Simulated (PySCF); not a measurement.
# C2H12Al2N2 ((H2Al-mu-NHMe)2): what the fields show

```json
{"atom": "Al", "x (Å)": "0.2989", "y (Å)": "1.1513", "z (Å)": "-0.7473"}
{"atom": "H", "x (Å)": "1.7809", "y (Å)": "1.7431", "z (Å)": "-0.6692"}
{"atom": "H", "x (Å)": "-0.8592", "y (Å)": "1.7992", "z (Å)": "-1.6361"}
{"atom": "N", "x (Å)": "-0.3929", "y (Å)": "0.7887", "z (Å)": "1.0620"}
{"atom": "C", "x (Å)": "-1.6793", "y (Å)": "1.3841", "z (Å)": "1.4469"}
{"atom": "Al", "x (Å)": "-0.3217", "y (Å)": "-1.1561", "z (Å)": "0.7447"}
{"atom": "H", "x (Å)": "0.8254", "y (Å)": "-1.8171", "z (Å)": "1.6382"}
{"atom": "H", "x (Å)": "-1.8097", "y (Å)": "-1.7294", "z (Å)": "0.6534"}
{"atom": "N", "x (Å)": "0.3877", "y (Å)": "-0.7926", "z (Å)": "-1.0582"}
{"atom": "C", "x (Å)": "1.6843", "y (Å)": "-1.3767", "z (Å)": "-1.4264"}
{"atom": "H", "x (Å)": "0.3126", "y (Å)": "1.0459", "z (Å)": "1.7557"}
{"atom": "H", "x (Å)": "-1.6242", "y (Å)": "2.4833", "z (Å)": "1.4987"}
{"atom": "H", "x (Å)": "-2.0306", "y (Å)": "1.0094", "z (Å)": "2.4218"}
{"atom": "H", "x (Å)": "-2.4424", "y (Å)": "1.1265", "z (Å)": "0.6985"}
{"atom": "H", "x (Å)": "-0.3062", "y (Å)": "-1.0561", "z (Å)": "-1.7606"}
{"atom": "H", "x (Å)": "2.0370", "y (Å)": "-1.0102", "z (Å)": "-2.4038"}
{"atom": "H", "x (Å)": "1.6435", "y (Å)": "-2.4773", "z (Å)": "-1.4636"}
{"atom": "H", "x (Å)": "2.4395", "y (Å)": "-1.0991", "z (Å)": "-0.6770"}
```

Geometry: PBE0-D3(BJ)/def2-SVP.

The calculation used PySCF, PBE0/pcSseg-1 Al:pcSseg-2, SCF density, gas phase, non-relativistic.

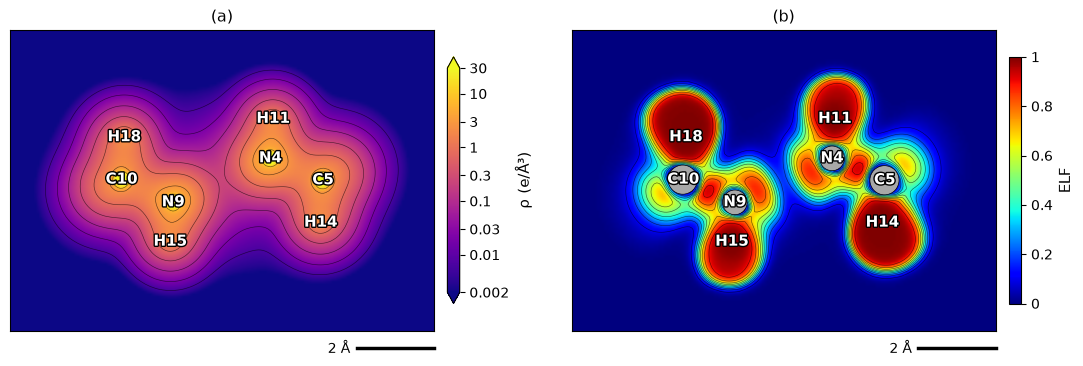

Figure 1. (a) total electron density; (b) electron localisation function on the plane of atoms N4, C5 and H14. Grey discs cover the atomic cores in the ELF map.

> What do the fields say about this system?

- The section cuts through N, C and H sites.
- C–N (1.47 Å): ρ is about 1.8 e/Å³ halfway; the ELF peaks at about 0.90 between the atoms (a covalent bond).
- N–H (1.02 Å): the density is about 2.8 e/Å³ at the midpoint; the ELF climbs to about 1 towards the hydrogen, as it does in any bond to H: a covalent bond by its length.
- C–H (1.10 Å): the density is about 2 e/Å³ at the midpoint; the ELF climbs to about 1 towards the hydrogen; an ordinary covalent bond to hydrogen.

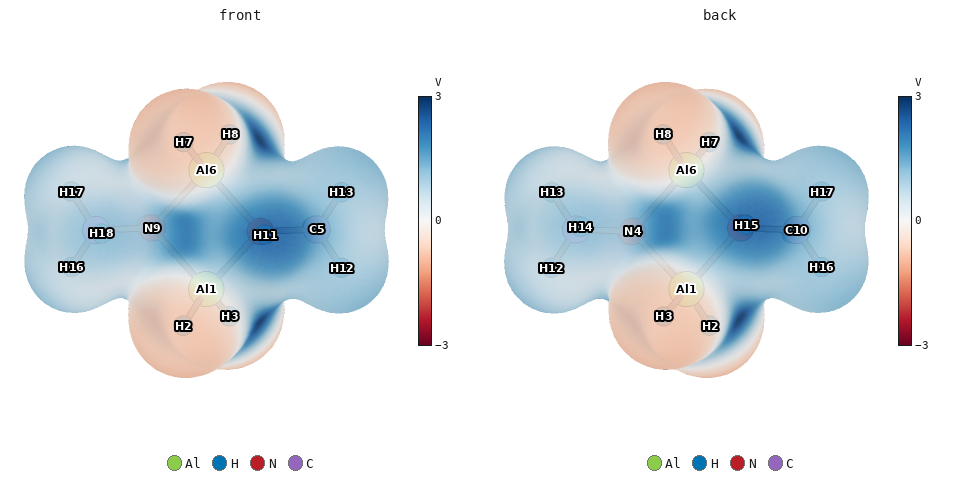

Figure 2. The molecular electrostatic potential painted on the density surface at 0.004 e/bohr³, seen from the front and from behind; red is negative and blue positive.

> Which sites attract a positive test charge, and which a negative one?

A positive charge is drawn to the negative regions and a negative charge to the positive ones. The most negative region (about −0.8 V) lies over H2, H3, H7 and H8, the most positive (about +2.7 V) over Al1 and Al6.

Timing: the PBE0/pcSseg-1 Al:pcSseg-2 NMR shielding run behind this (18 atoms in its input) needed 38 s of wall time on one thread of Arm Neoverse V1, with a peak memory of 1.1 GiB. The host was shared with other jobs.
